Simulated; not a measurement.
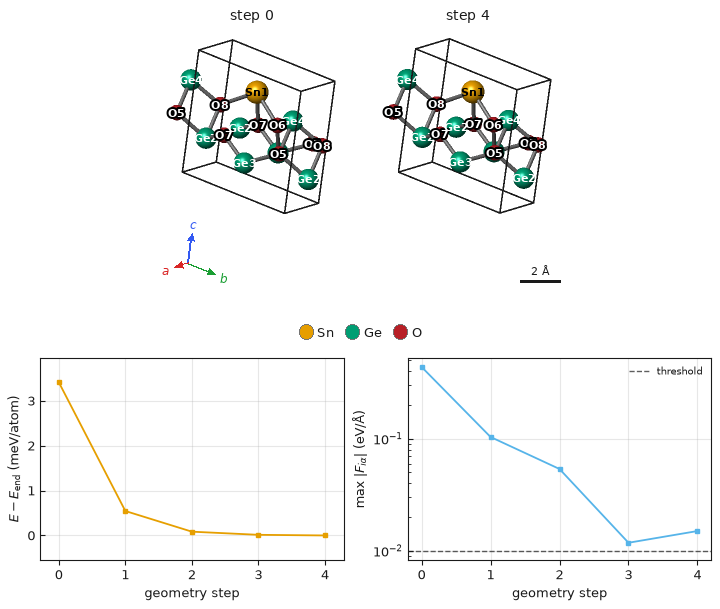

First and last geometry of a relaxation of a crystal of SnGe₃O₄ (a generated structure, set up in P1), with the history of the run. A ball-and-stick model of the cell of the calculation, seen slightly off an axis.

Computed with an electronic-structure code, DFT PBE, scalar-relativistic, plane waves, PAW.

The input:
```yaml
crystal:
  lattice:
    - [5.1269417721, 0.0, 0.0]
    - [-0.1207335384, 5.7227322312, 0.0]
    - [-2.4881095014, -1.9705587476, 5.5758822326]
  atoms:
    - { symbol: Sn, position: [0.407555, 0.413406, 0.745255] }
    - { symbol: Ge, position: [0.69009, 0.083294, 0.280607] }
    - { symbol: Ge, position: [0.090823, 0.589378, 0.281789] }
    - { symbol: Ge, position: [0.808218, 0.905395, 0.708462] }
    - { symbol: O, position: [0.911186, 0.847874, 0.428952] }
    - { symbol: O, position: [0.464193, 0.662933, 0.562072] }
    - { symbol: O, position: [0.011642, 0.34621, 0.420321] }
    - { symbol: O, position: [0.616292, 0.15151, 0.572542] }
basis:
  ecutwfc: 420
kpoints:
  mp_grid: { grid: [6, 6, 6] }
hamiltonian:
  xc: pbe
scf:
  occupations: { method: gaussian, width: 0.02 }
output:
  forces: true
  stress: true
  eigenvalues: true
relax:
  adjacent_minimum: "off"
  f_tol: 0.01
  max_steps: 30
  cell: { stress_tol: 0.1, fix: [volume] }
```

Launched with:
```bash
dft run input.yaml --threads 4 --pin off --max-ram 8192MiB --backend cpu --events-out ev --progress --plain --runs-dir out
```

Read the history and describe the run.

Answer. The run was cut off at its time limit before the relaxation converged, so the last structure is only a point on the way. Over 4 geometry steps the energy falls by 3.4 meV per atom. Largest force component: 0.44 eV/Å at the start, 0.015 eV/Å at the end. Pressure: −2.01 GPa at the start and −0.20 GPa at the end. The largest move relative to the cell is that of Sn1, 0.037 Å roughly along [−1 −1 −3]. Largest moves by element: Sn 0.037 Å, Ge 0.031 Å, O 0.015 Å. The drawn cell changes at constant volume: a 5.127 → 5.105 Å (−0.4 %), b 5.724 → 5.676 Å (−0.8 %), c 6.416 → 6.470 Å (+0.8 %), α 107.4° → 107.0°, β 112.8° → 112.6°. Near-neighbour distances that change, for instance: Sn1–O7 2.195 → 2.172 Å, Sn1–O6 2.181 → 2.159 Å, Sn1–O8 2.148 → 2.129 Å, Ge2–O8 1.981 → 1.962 Å. The space group stays P1 (No. 1).

| step | E − E(0), meV/atom | largest force component, eV/Å | pressure, GPa |
| --- | --- | --- | --- |
| 0 | 0.00 | 0.4377 | -2.01 |
| 1 | -2.87 | 0.1037 | -0.69 |
| 2 | -3.33 | 0.0537 | -0.30 |
| 3 | -3.40 | 0.0118 | -0.22 |
| 4 | -3.41 | 0.0150 | -0.20 |

Limits of the set-up: without a dispersion correction the spacing of layers or molecules that only dispersion holds together is unreliable.

Run time: the PBE fixed-volume relaxation behind this (8 atoms in its input) was stopped at its time limit after 2.6 min of wall time on 4 threads of Arm Neoverse V1, with a peak memory of 0.93 GiB. The host was shared, so the time is rough. The program was a development build.
